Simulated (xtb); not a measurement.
## Frequency calculation, with input and output: B$_{4}$NH$_{5}$ (part 1 of 2)

System: B$_{4}$NH$_{5}$ (closo-2-NB4 (H on N)).
Method: GFN2-xTB (xtb 6.7.1).

The geometry was optimised with GFN2-xTB.

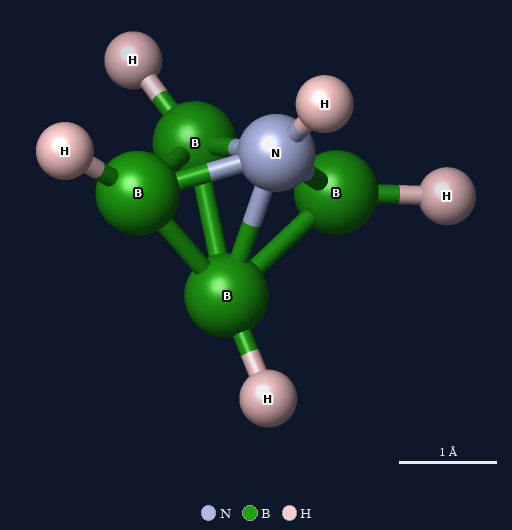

The input geometry (ball-and-stick view, seen at a tilt).

## The input (geom.xyz)
```
10

N      0.087739     0.468738     0.569002
B      0.595448    -0.930293    -0.155014
B      0.705561     0.683554    -0.781407
B     -0.725214    -0.789056     0.653270
B     -0.745807     0.127587    -0.819722
H      0.207583     1.107355     1.343457
H      1.625276    -1.470791    -0.138715
H      1.584160     1.419312    -1.003763
H     -1.509753    -1.022208     1.485629
H     -1.824992     0.405802    -1.152737
```

## File xtb.inp
```
$hess
   sccacc=0.05
$end
```

Run on 1 thread of Intel Xeon @ 2.50GHz (Skylake/Cascade Lake), 189 GiB of memory available, shared host.

Launch command:
```bash
xtb geom.xyz --input xtb.inp --hess > xtb.out 2> xtb.err
```

## What the program printed
```
* xtb version 6.7.1
   ID    Z sym.   atoms
    1    7 N      1
    2    5 B      2-5
    3    1 H      6-10

           -------------------------------------------------
          |                Calculation Setup                |
           -------------------------------------------------

          program call               : xtb geom.xyz --input xtb.inp --hess
          coordinate file            : geom.xyz
          omp threads                :                     1

           -------------------------------------------------
          |                 G F N 2 - x T B                 |
           -------------------------------------------------

      * Hamiltonian:
        H0-scaling (s, p, d)           1.850000    2.230000    2.230000
        zeta-weighting                 0.500000
      * Dispersion:
        s8                             2.700000
        a1                             0.520000
        a2                             5.000000
        s9                             5.000000
      * Repulsion:
        kExp                           1.500000    1.000000
        rExp                           1.000000
      * Coulomb:
        alpha                          2.000000
        third order                    shell-resolved
        anisotropic                    true
        a3                             3.000000
        a5                             4.000000
        cn-shift                       1.200000
        cn-exp                         4.000000
        max-rad                        5.000000

          ...................................................
          :                      SETUP                      :
          :.................................................:
          :  # basis functions                  25          :
          :  # atomic orbitals                  25          :
          :  # shells                           15          :
          :  # electrons                        22          :
          :  max. iterations                   250          :
          :  Hamiltonian                  GFN2-xTB          :
          :  restarted?                      false          :
          :  GBSA solvation                  false          :
          :  PC potential                    false          :
          :  electronic temp.          300.0000000     K    :
          :  accuracy                    1.0000000          :
          :  -> integral cutoff          0.2500000E+02      :
          :  -> integral neglect         0.1000000E-07      :
          :  -> SCF convergence          0.1000000E-05 Eh   :
          :  -> wf. convergence          0.1000000E-03 e    :
          :  Broyden damping             0.4000000          :
          :  net charge                          0          :
          :  unpaired electrons                  0          :
          ...................................................

 iter      E             dE          RMSdq      gap      omega  full diag
   1    -10.3192941 -0.103193E+02  0.138E+01    3.71       0.0  T
   2    -10.4602038 -0.140910E+00  0.830E+00    4.11       1.0  T
   3    -10.4493914  0.108124E-01  0.257E+00    3.68       1.0  T
   4    -10.4675154 -0.181240E-01  0.147E+00    4.08       1.0  T
   5    -10.4897995 -0.222841E-01  0.404E-01    3.86       1.0  T
   6    -10.4902518 -0.452237E-03  0.184E-01    3.90       1.0  T
   7    -10.4902359  0.159036E-04  0.111E-01    3.89       1.0  T
   8    -10.4903247 -0.888591E-04  0.316E-02    3.90       1.0  T
   9    -10.4903265 -0.172056E-05  0.331E-02    3.90       1.0  T
  10    -10.4903336 -0.714582E-05  0.343E-03    3.90       9.2  T
  11    -10.4903336 -0.167457E-08  0.284E-03    3.90      11.1  T
  12    -10.4903337 -0.517052E-07  0.103E-03    3.90      30.7  T
  13    -10.4903337 -0.691168E-08  0.437E-04    3.90      72.4  T
  14    -10.4903337 -0.115235E-08  0.555E-05    3.90     570.1  T

   *** convergence criteria satisfied after 14 iterations ***

         #    Occupation            Energy/Eh            Energy/eV
      -------------------------------------------------------------
         1        2.0000           -0.5828072             -15.8590
       ...           ...                  ...                  ...
         5        2.0000           -0.4467006             -12.1553
         6        2.0000           -0.4304750             -11.7138
         7        2.0000           -0.4186836             -11.3930
         8        2.0000           -0.4110496             -11.1852
         9        2.0000           -0.3666044              -9.9758
        10        2.0000           -0.3481682              -9.4741
        11        2.0000           -0.3159710              -8.5980 (HOMO)
        12                         -0.1727175              -4.6999 (LUMO)
        13                         -0.1365186              -3.7149
        14                         -0.0802139              -2.1827
        15                          0.0130764               0.3558
        16                          0.0961545               2.6165
       ...                                ...                  ...
        25                          0.9749144              26.5288
      -------------------------------------------------------------
                  HL-Gap            0.1432534 Eh            3.8981 eV
             Fermi-level           -0.2443443 Eh           -6.6489 eV

 SCC (total)                   0 d,  0 h,  0 min,  0.011 sec
 SCC setup                      ...        0 min,  0.000 sec (  1.777%)
 Dispersion                     ...        0 min,  0.000 sec (  1.294%)
 classical contributions        ...        0 min,  0.000 sec (  0.269%)
 integral evaluation            ...        0 min,  0.001 sec ( 10.549%)
 iterations                     ...        0 min,  0.006 sec ( 55.648%)
 molecular gradient             ...        0 min,  0.003 sec ( 27.205%)
 printout                       ...        0 min,  0.000 sec (  2.816%)

         :::::::::::::::::::::::::::::::::::::::::::::::::::::
         ::                     SUMMARY                     ::
         :::::::::::::::::::::::::::::::::::::::::::::::::::::
         :: total energy             -10.353220459817 Eh    ::
         :: gradient norm              0.000101435948 Eh/a0 ::
         :: HOMO-LUMO gap              3.898124391376 eV    ::
         ::.................................................::
         :: SCC energy               -10.490331799373 Eh    ::
         :: -> isotropic ES            0.071020940664 Eh    ::
         :: -> anisotropic ES          0.003144883961 Eh    ::
         :: -> anisotropic XC          0.002078700271 Eh    ::
         :: -> dispersion             -0.005284366659 Eh    ::
         :: repulsion energy           0.137111339556 Eh    ::
         :: add. restraining           0.000000000000 Eh    ::
         :: total charge              -0.000000000000 e     ::
         :::::::::::::::::::::::::::::::::::::::::::::::::::::

           -------------------------------------------------
          |                Numerical Hessian                |
           -------------------------------------------------
step length          :   0.00500
SCC accuracy         :   0.05000
Hessian scale factor :   1.00000
frozen atoms in %    :   0.00000    0
RMS gradient         :   0.00010
estimated CPU  time      0.01 min

writing file <hessian>.

 projected vibrational frequencies (cm⁻¹)
eigval :       -0.00    -0.00    -0.00    -0.00     0.00     0.00
eigval :      297.96   375.75   395.64   501.31   604.01   651.36
eigval :      653.78   734.59   752.39   755.54   784.05   822.78
eigval :      823.97   862.10   944.06  1007.11  1026.60  1197.47
eigval :     1260.44  2661.59  2662.25  2679.52  2693.69  3365.53
           -------------------------------------------------
          |                Property Printout                |
           -------------------------------------------------

    * Orbital Energies and Occupations

         #    Occupation            Energy/Eh            Energy/eV
      -------------------------------------------------------------
         1        2.0000           -0.5828071             -15.8590
         2        2.0000           -0.5417593             -14.7420
         3        2.0000           -0.4974332             -13.5358
         4        2.0000           -0.4795040             -13.0480
         5        2.0000           -0.4466999             -12.1553
         6        2.0000           -0.4304745             -11.7138
         7        2.0000           -0.4186831             -11.3929
         8        2.0000           -0.4110492             -11.1852
         9        2.0000           -0.3666035              -9.9758
        10        2.0000           -0.3481673              -9.4741
        11        2.0000           -0.3159699              -8.5980 (HOMO)
        12                         -0.1727168              -4.6999 (LUMO)
        13                         -0.1365176              -3.7148
        14                         -0.0802128              -2.1827
        15                          0.0130770               0.3558
        16                          0.0961554               2.6165
        17                          0.1259923               3.4284
        18                          0.2328792               6.3370
        19                          0.3099024               8.4329
        20                          0.3515018               9.5648
        21                          0.4246006              11.5540
        22                          0.4474306              12.1752
       ...                                ...                  ...
        25                          0.9749155              26.5288
      -------------------------------------------------------------
                  HL-Gap            0.1432532 Eh            3.8981 eV
             Fermi-level           -0.2443433 Eh           -6.6489 eV

     #   Z          covCN         q      C6AA      α(0)
     1   7 N        4.141    -0.174    24.745     7.388
     2   5 B        4.509     0.113    20.746     7.339
     3   5 B        3.694     0.122    20.415     7.317
     4   5 B        3.694     0.122    20.412     7.316
     5   5 B        4.509     0.114    20.746     7.339
     6   1 H        0.860     0.119     1.629     1.999
     7   1 H        0.941    -0.088     5.167     3.554
     8   1 H        0.940    -0.120     6.325     3.932
     9   1 H        0.940    -0.120     6.325     3.932
    10   1 H        0.941    -0.088     5.167     3.554

 Mol. C6AA /au·bohr⁶  :       1151.775517
 Mol. C8AA /au·bohr⁸  :      30790.045725
 Mol. α(0) /au        :         53.669496
```
